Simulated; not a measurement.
# ClH5HfN2O: molecular dynamics, part 2 of 2

The plan is to follow the molecule's vibrations and see whether its bonds hold. The start is relaxed first. Runs: 150 steps of 0.5 fs under a Nosé-Hoover thermostat at 3000 K; 150 steps of 0.25 fs at constant energy, with velocities drawn for 400 K.

RKS PBE/def2-SVP. Earlier steps stand in the parts before.

## (8) Run 2

150 steps of 0.25 fs at constant energy, with velocities drawn for 400 K, from the relaxed start.

File input.yaml:

```yaml
crystal:
  periodic: [false, false, false]
  atoms:
    - { symbol: Hf, position_ang: [-0.162708, -0.036642, -0.070571] }
    - { symbol: O, position_ang: [-0.321357, -0.014846, 1.863771] }
    - { symbol: H, position_ang: [0.066136, -0.0928, 2.746883] }
    - { symbol: "N", position_ang: [1.791386, -0.022815, -0.660169] }
    - { symbol: H, position_ang: [2.444372, -0.805894, -0.530822] }
    - { symbol: H, position_ang: [2.305523, 0.749564, -1.097297] }
    - { symbol: "N", position_ang: [-0.938652, 1.715997, -0.752891] }
    - { symbol: H, position_ang: [-1.170215, 1.903686, -1.736651] }
    - { symbol: H, position_ang: [-1.273803, 2.505226, -0.189197] }
    - { symbol: Cl, position_ang: [-1.207782, -1.963475, -1.056856] }
basis:
  gaussian: { orbitals: def2-SVP }
hamiltonian:
  xc: pbe
md:
  timestep: 0.25
  n_steps: 150
  ensemble: nve
  temperature: 400.0
  initial_velocities: maxwell_boltzmann
  seed: 458236
```

Started as:

```console
$ dft run input.yaml --threads 2 --pin off --max-ram 3072MiB --backend cpu --events-out ev --progress --plain --runs-dir out
```

The program printed (excerpt; [...] marks lines left out):

```text
Warning: RAYON_NUM_THREADS=2 ignored (pool sized by the plan → 2); use --threads N
[...]
Functional definition: PBE
[...]
1286 factors; their error is unknown
[...]
mean field -18925.96739748 eV, -695.5164733760 hartree, gradient 2.4e-5 eV, S^2 0.000000; 0 other end points of the search recorded, 0 dependent functions left out
[...]
reference -18925.96748084 eV, -695.5164764393 hartree; 28, 28 occupied and 89, 89 virtual orbitals, 1286 factors
md step     0: t =     0.00 fs  T =   400.0 K  F+E_penalty+E_count = -18925.96739748 eV  E_kin = 0.413632 eV  conserved = -18925.55376549 eV  (30 SCF iters)
[...]
md step    18: t =     4.50 fs  T =   348.6 K  F+E_penalty+E_count = -18925.91415621 eV  E_kin = 0.360488 eV  conserved = -18925.55366827 eV  (32 SCF iters)
[...]
md step    36: t =     9.00 fs  T =   277.3 K  F+E_penalty+E_count = -18925.84039535 eV  E_kin = 0.286731 eV  conserved = -18925.55366428 eV  (31 SCF iters)
[...]
md step    54: t =    13.50 fs  T =   199.0 K  F+E_penalty+E_count = -18925.75934522 eV  E_kin = 0.205817 eV  conserved = -18925.55352853 eV  (31 SCF iters)
[...]
md step    72: t =    18.00 fs  T =   144.3 K  F+E_penalty+E_count = -18925.70264632 eV  E_kin = 0.149217 eV  conserved = -18925.55342966 eV  (32 SCF iters)
md step    73: t =    18.25 fs  T =   152.1 K  F+E_penalty+E_count = -18925.71073819 eV  E_kin = 0.157242 eV  conserved = -18925.55349588 eV  (32 SCF iters)
md step    74: t =    18.50 fs  T =   158.8 K  F+E_penalty+E_count = -18925.71774085 eV  E_kin = 0.164190 eV  conserved = -18925.55355129 eV  (32 SCF iters)
```

## (9) The output, continued: dynamics from the start

Output, continued (excerpt; [...] marks lines left out):

```text
md step    75: t =    18.75 fs  T =   163.6 K  F+E_penalty+E_count = -18925.72276759 eV  E_kin = 0.169179 eV  conserved = -18925.55358813 eV  (31 SCF iters)
[...]
md step    94: t =    23.50 fs  T =   170.3 K  F+E_penalty+E_count = -18925.72957477 eV  E_kin = 0.176097 eV  conserved = -18925.55347743 eV  (31 SCF iters)
[...]
md step   113: t =    28.25 fs  T =   192.7 K  F+E_penalty+E_count = -18925.75287368 eV  E_kin = 0.199312 eV  conserved = -18925.55356180 eV  (31 SCF iters)
[...]
md step   132: t =    33.00 fs  T =   195.8 K  F+E_penalty+E_count = -18925.75593031 eV  E_kin = 0.202461 eV  conserved = -18925.55346970 eV  (31 SCF iters)
[...]
md step   149: t =    37.25 fs  T =   192.1 K  F+E_penalty+E_count = -18925.75204678 eV  E_kin = 0.198609 eV  conserved = -18925.55343777 eV  (50 SCF iters)
[...]
Atom 0 at    -0.180165    -0.053146    -0.053332 Å, force     0.688900    -0.227239     0.711835 eV/Å
Atom 1 at    -0.217613     0.125783     1.882552 Å, force     0.054624    -0.120338     0.622520 eV/Å
Atom 2 at    -0.026738     0.224266     2.843121 Å, force    -0.204189    -0.157708    -0.922174 eV/Å
Atom 3 at     1.747065     0.012469    -0.696609 Å, force     0.323710     0.058648    -0.323763 eV/Å
Atom 4 at     2.628948    -0.380225    -0.342961 Å, force    -0.184753    -0.045832     0.108773 eV/Å
Atom 5 at     1.995086     0.514927    -1.565594 Å, force    -0.102041    -0.086448     0.167804 eV/Å
Atom 6 at    -0.858708     1.695369    -0.742652 Å, force     0.254480    -0.422274    -0.640731 eV/Å
Atom 7 at    -0.573411     2.075174    -1.641865 Å, force     0.056619     0.104240    -0.498985 eV/Å
Atom 8 at    -1.419997     2.387180    -0.296469 Å, force    -0.765193     0.903062     0.711946 eV/Å
Atom 9 at    -1.187379    -1.965607    -1.136182 Å, force    -0.122155    -0.006111     0.062775 eV/Å
Dipole moment:     0.395194     0.642601     0.289706 e Å
```

It took 6.8 min on 2 threads of Arm Neoverse V1, shared host; peak memory 0.16 GiB.

## (10) What the atoms did

One step in 11; energies are changes from step 0:

| time (fs) | T (K) | potential energy change (meV/atom) | total energy change (meV/atom) |
| --- | --- | --- | --- |
| 0.0 | 400 | 0.0 | 0.00 |
| 2.8 | 297 | 10.7 | 0.06 |
| 5.5 | 326 | 7.6 | 0.01 |
| 8.2 | 254 | 15.2 | 0.04 |
| 11.0 | 205 | 20.2 | 0.05 |
| 13.8 | 202 | 20.5 | 0.02 |
| 16.5 | 127 | 28.3 | 0.05 |
| 19.2 | 166 | 24.3 | 0.02 |
| 22.0 | 135 | 27.5 | 0.04 |
| 24.8 | 179 | 22.9 | 0.02 |
| 27.5 | 167 | 24.1 | 0.04 |
| 30.2 | 175 | 23.3 | 0.04 |
| 33.0 | 196 | 21.1 | 0.03 |
| 35.8 | 177 | 23.1 | 0.05 |
| 37.5 | 199 | 20.8 | 0.03 |

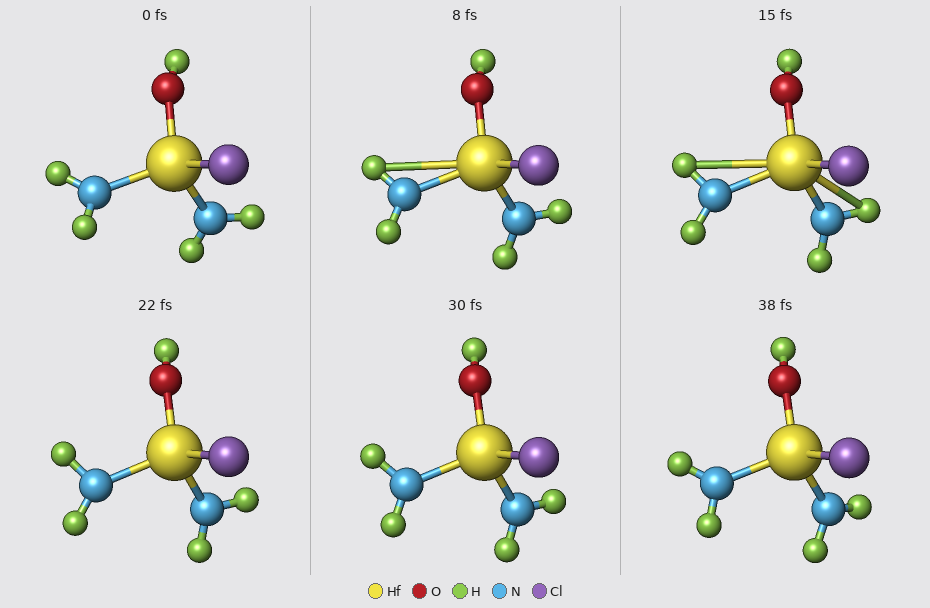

The system at six times, viewed from a chosen angle. Sticks join atoms within a bonding distance in each frame.

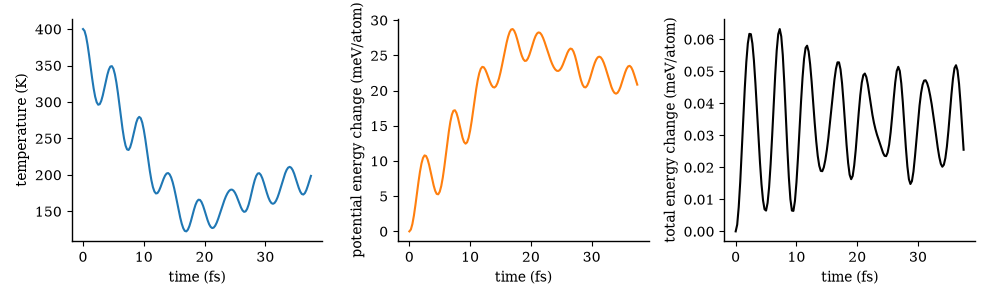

Traces against time; each panel has its own scale.

## (11) Positions and forces

Extended XYZ, with forces in eV/Å:

```xyz
10
time_fs=4.8 T=349 dE=0.0527
Hf   -0.165   -0.042   -0.067   -0.041    0.552   -0.412
O    -0.303    0.006    1.865   -0.143    0.007   -0.091
H     0.050   -0.035    2.760    0.084   -0.020    0.201
N     1.781    0.002   -0.667    0.023   -0.038   -0.070
H     2.375   -0.815   -0.462    0.146    0.169   -0.128
H     2.308    0.698   -1.217   -0.105   -0.290    0.238
N    -0.926    1.726   -0.776   -0.106    0.053    0.591
H    -1.071    2.053   -1.745   -0.057   -0.051    0.353
H    -1.310    2.414   -0.089    0.218   -0.289   -0.679
Cl   -1.204   -1.960   -1.067   -0.019   -0.093   -0.003
10
time_fs=9.5 T=278 dE=0.1265
Hf   -0.168   -0.047   -0.063   -0.023    0.967   -0.732
O    -0.286    0.027    1.866    0.085   -0.021    0.772
H     0.039    0.022    2.789   -0.195   -0.016   -0.599
N     1.769    0.024   -0.675   -0.118   -0.449    0.173
H     2.337   -0.796   -0.415    0.203    0.106   -0.112
H     2.306    0.624   -1.303    0.042    0.064    0.020
N    -0.911    1.734   -0.793    0.293   -0.932    0.622
H    -0.986    2.192   -1.702   -0.101    0.005   -0.128
H    -1.336    2.309   -0.063   -0.145    0.436   -0.017
Cl   -1.200   -1.958   -1.077   -0.041   -0.159    0.000
10
time_fs=14.0 T=203 dE=0.2044
Hf   -0.170   -0.051   -0.060   -0.025    1.151   -0.706
O    -0.270    0.046    1.871   -0.341   -0.086   -0.577
H     0.019    0.071    2.779    0.226   -0.004    0.684
N     1.756    0.039   -0.679    0.438   -0.537   -0.049
H     2.342   -0.763   -0.391    0.027    0.110   -0.014
H     2.307    0.553   -1.380   -0.248    0.088    0.157
N    -0.895    1.730   -0.803   -0.518    0.351    1.055
H    -0.920    2.312   -1.657    0.024   -0.478    0.213
H    -1.381    2.292   -0.050    0.483   -0.399   -0.768
Cl   -1.197   -1.957   -1.087   -0.066   -0.195    0.005
10
time_fs=18.8 T=164 dE=0.2446
Hf   -0.173   -0.053   -0.059    0.073    1.103   -0.544
O    -0.257    0.066    1.875    0.115   -0.051    0.932
H     0.016    0.121    2.821   -0.248   -0.084   -0.921
N     1.748    0.047   -0.685    0.433   -0.520   -0.044
H     2.364   -0.715   -0.365    0.069   -0.020    0.087
H     2.270    0.511   -1.437   -0.230    0.194    0.051
N    -0.881    1.725   -0.801    0.137   -0.650    0.265
H    -0.846    2.356   -1.598    0.156   -0.199   -0.551
H    -1.390    2.255   -0.105   -0.411    0.434    0.719
Cl   -1.193   -1.956   -1.097   -0.094   -0.207    0.007
10
time_fs=23.5 T=170 dE=0.2378
Hf   -0.175   -0.054   -0.057    0.208    0.850   -0.158
O    -0.243    0.084    1.884   -0.415   -0.235   -1.285
H    -0.003    0.159    2.794    0.295    0.052    1.119
N     1.746    0.047   -0.689    0.313   -0.416   -0.055
H     2.400   -0.665   -0.327    0.083    0.149   -0.099
H     2.190    0.510   -1.496   -0.133   -0.046    0.235
N    -0.868    1.714   -0.793   -0.813    0.823    0.822
H    -0.745    2.336   -1.613   -0.068   -0.491    0.257
H    -1.433    2.265   -0.082    0.646   -0.496   -0.842
Cl   -1.191   -1.957   -1.107   -0.115   -0.191    0.006
10
time_fs=28.0 T=185 dE=0.2227
Hf   -0.177   -0.054   -0.056    0.411    0.472    0.144
O    -0.234    0.100    1.885    0.115   -0.052    0.819
H    -0.001    0.193    2.841   -0.257   -0.153   -1.068
N     1.746    0.040   -0.693   -0.049   -0.159   -0.087
H     2.454   -0.593   -0.306    0.223    0.064   -0.126
H     2.108    0.518   -1.531    0.034   -0.148    0.261
N    -0.863    1.710   -0.777    0.512   -1.018   -0.414
H    -0.658    2.248   -1.615   -0.069    0.119   -0.288
H    -1.415    2.243   -0.142   -0.791    1.024    0.749
Cl   -1.189   -1.959   -1.116   -0.131   -0.151    0.010
10
time_fs=32.8 T=189 dE=0.2187
Hf   -0.179   -0.054   -0.055    0.573    0.041    0.581
O    -0.224    0.114    1.888   -0.367   -0.308   -1.467
H    -0.021    0.211    2.806    0.228    0.059    1.114
N     1.747    0.028   -0.696    0.070   -0.248    0.074
H     2.544   -0.500   -0.312   -0.068    0.138   -0.142
H     2.036    0.518   -1.550    0.128   -0.039    0.059
N    -0.856    1.698   -0.761   -0.938    1.167    0.362
H    -0.587    2.160   -1.649   -0.356   -0.076    0.420
H    -1.461    2.333   -0.157    0.864   -0.647   -1.030
Cl   -1.188   -1.962   -1.126   -0.134   -0.087    0.028
10
time_fs=37.5 T=199 dE=0.2085
Hf   -0.180   -0.053   -0.053    0.689   -0.227    0.712
O    -0.218    0.126    1.883    0.055   -0.120    0.623
H    -0.027    0.224    2.843   -0.204   -0.158   -0.922
N     1.747    0.013   -0.697    0.324    0.059   -0.324
H     2.629   -0.380   -0.343   -0.185   -0.046    0.109
H     1.995    0.515   -1.566   -0.102   -0.086    0.168
N    -0.859    1.695   -0.743    0.255   -0.422   -0.641
H    -0.573    2.075   -1.642    0.057    0.104   -0.499
H    -1.420    2.387   -0.296   -0.765    0.903    0.712
Cl   -1.187   -1.966   -1.136   -0.122   -0.006    0.063
```

Reading of run 2. The temperature starts at 400 K and averages 172 K in the second half, where it ranges from 127 to 211 K. About half is expected from a start at a minimum: kinetic energy passes into potential energy until both shares match. The total energy strays from its start by at most 0.06 meV/atom, 0.3 % of the mean kinetic energy, so a step of 0.25 fs is short enough over this time. No bond forms or breaks.

## (12) Summary of results

The summary covers parts 1 to 2.

| quantity | value |
| --- | --- |
| relaxation of the start | 20 moves, 1.311 eV lower |
| run 1: length | 150 steps of 0.5 fs |
| run 1: temperature, first and last step | 3000 and 3634 K |
| run 1: temperature, second half | mean 2853 K, from 1563 to 4111 K |
| run 1: potential energy, second half | +291 meV/atom from this run's first step |
| run 1: largest change of the conserved energy | 1.45 meV/atom |
| run 1: bonds formed or broken | 0 |
| run 2: length | 150 steps of 0.25 fs |
| run 2: temperature, first and last step | 400 and 199 K |
| run 2: temperature, second half | mean 172 K, from 127 to 211 K |
| run 2: potential energy, second half | +24 meV/atom from this run's first step |
| run 2: largest change of the total energy | 0.06 meV/atom |
| run 2: bonds formed or broken | 0 |

What this shows: Mean temperatures of the second halves: 2853 K, 172 K. No bond formed or broke in any run. Averages from a run of 38 fs with 10 atoms are rough. The nuclei move classically, without zero-point motion, which matters most for hydrogen.
